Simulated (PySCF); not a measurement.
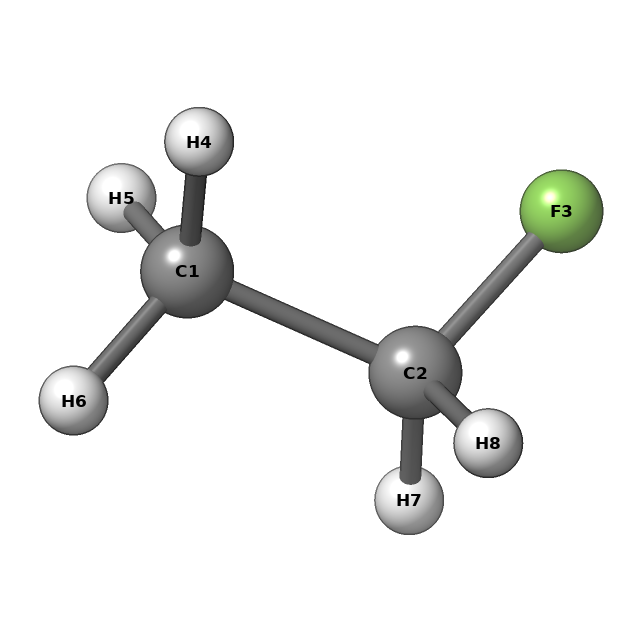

The geometry was computed by an optimisation with GFN2-xTB. No frequency run is at hand to confirm it as a minimum. Level of theory: B3LYP/pcJ-1 indirect spin-spin coupling, non-relativistic, gas phase (PySCF 2.14.0). Isotopes: 13C, 19F, 1H.

Give the spin–spin coupling constants of these pairs, with the number of bonds between them: C1/H6, C1/C2, C1/F3, C2/H4, H4/H6, H5/H6, F3/H6, H6/H8.

```tsv
pair	bonds apart	J (Hz)
C1, H6	1	128.9
C1, C2	1	39.2
C1, F3	2	20.3
C2, H4	2	−6.7
H4, H6	2	−14.0
H5, H6	2	−14.0
F3, H6	3	53.0
H6, H8	3	1.7
```

Density functionals are unreliable for couplings to fluorine, so those rows may be far off.

Time and hardware: the B3LYP/pcJ-1 indirect spin-spin coupling run behind this (8 atoms in its input) took 7.8 s on one thread (processor not recorded).
